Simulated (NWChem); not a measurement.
Run report: Si₂H₄O₂F₂, energy and gradient calculation

- system: Si₂H₄O₂F₂, SMILES O[SiH2]O[SiH](F)F
- method: HF/def2-SVP, RHF (NWChem 7.3.0)

The geometry comes from this level: PBE0-D4/def2-TZVP.

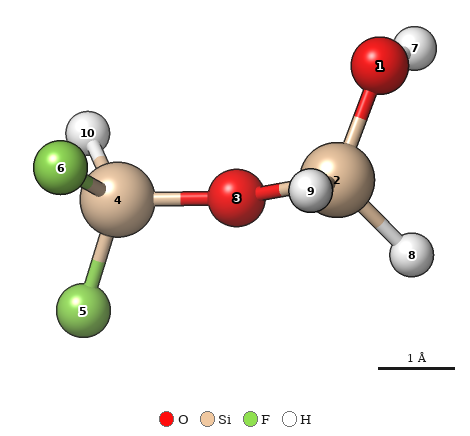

The structure (ball-and-stick view, seen at a tilt; atoms are numbered from 1 in the order of the input). Bond lengths as drawn: F–Si 1.58 Å, H–O 0.96 Å, H–Si 1.46 to 1.48 Å and O–Si 1.60 to 1.64 Å.

Input:
```python
from ase import Atoms
from ase.calculators.nwchem import NWChem

molecule = Atoms(['O', 'Si', 'O', 'Si', 'F', 'F', 'H', 'H', 'H', 'H'], positions=[
    [-0.890100, 1.769900, 1.302900],
    [-0.401600, 1.309000, -0.186500],
    [-0.205000, -0.317700, -0.268300],
    [0.664400, -1.658400, -0.168900],
    [0.695800, -2.364300, -1.582400],
    [2.161900, -1.313700, 0.206700],
    [-1.797400, 1.605000, 1.562200],
    [-1.416500, 1.649200, -1.210100],
    [0.897000, 1.972600, -0.411500],
    [0.116900, -2.590900, 0.819200],
])

calc = NWChem(
    label='run',
    theory='scf',
    memory='2200 mb',
    basis='def2-SVP',
    basispar='spherical bse',
    scf={'nopen': '0', 'rhf': None, 'thresh': '1e-08', 'maxiter': '80'},
)
molecule.calc = calc

forces = molecule.get_forces()
e = molecule.get_potential_energy()
print(f"E = {e:.6f} eV")
print("forces (eV/A):")
for s, f in zip(molecule.symbols, forces):
    print(f"{s:2s} {f[0]:10.5f} {f[1]:10.5f} {f[2]:10.5f}")
print("dipole (e A):", molecule.get_dipole_moment().round(4))
```

File run.nwi:
```
title "run"

permanent_dir run

scratch_dir run

start run

geometry units angstrom nocenter noautosym noautoz
  O  -8.9010000000000000e-01 1.7699000000000000e+00 1.3028999999999999e+00
  Si -4.0160000000000001e-01 1.3089999999999999e+00 -1.8650000000000000e-01
  O  -2.0499999999999999e-01 -3.1769999999999998e-01 -2.6829999999999998e-01
  Si 6.6439999999999999e-01 -1.6584000000000001e+00 -1.6889999999999999e-01
  F  6.9579999999999997e-01 -2.3643000000000001e+00 -1.5824000000000000e+00
  F  2.1619000000000002e+00 -1.3137000000000001e+00 2.0669999999999999e-01
  H  -1.7974000000000001e+00 1.6050000000000000e+00 1.5622000000000000e+00
  H  -1.4165000000000001e+00 1.6492000000000000e+00 -1.2101000000000000e+00
  H  8.9700000000000002e-01 1.9725999999999999e+00 -4.1149999999999998e-01
  H  1.1690000000000000e-01 -2.5909000000000000e+00 8.1920000000000004e-01
end

memory 2200 mb

basis spherical bse noprint
   * library def2-SVP
end

scf
  nopen 0
  rhf
  thresh 1e-08
  maxiter 80
end

task scf gradient
```

Machine: 1 thread of Intel Xeon (Sapphire Rapids), 16 GiB of memory available, shared host.

Run as:
```bash
export ASE_NWCHEM_COMMAND="nwchem PREFIX.nwi > PREFIX.nwo"
python run.py
```

What the program printed:
```
E = -25268.804261 eV
forces (eV/A):
O    -0.95311   -0.16635    0.33800
Si    0.11508    0.54410   -0.34227
O     0.04042   -0.10398    0.03672
Si   -0.52702   -0.41523    0.52872
F     0.06870   -0.19787   -0.42778
F     0.41276    0.12367    0.06659
H     0.75796    0.16301   -0.11575
H     0.11981    0.01481    0.12475
H    -0.15277   -0.08731   -0.05554
H     0.11812    0.12506   -0.15344
dipole (e A): [-0.5317  0.0965  0.171 ]
```

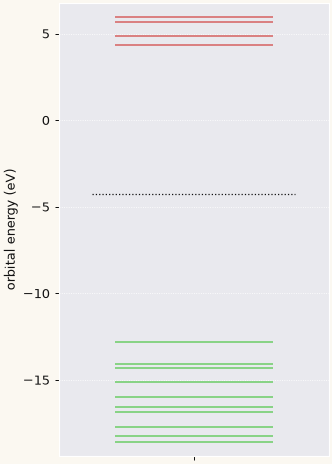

Orbital energies near the frontier; the dotted line parts filled from empty levels, and levels within 0.02 eV of each other stand side by side. Highest filled −12.82 eV, lowest empty 4.33 eV, 17.15 eV apart.

Results in brief:

- outcome: converged
- total energy: −928.611436 hartree
- basis functions: 112
- largest force: 1.025 eV/Å
- HOMO: −12.82 eV
- LUMO: 4.33 eV
- dipole moment: 2.72 D
- wall time: 19 s
- peak memory: 0.1 GiB
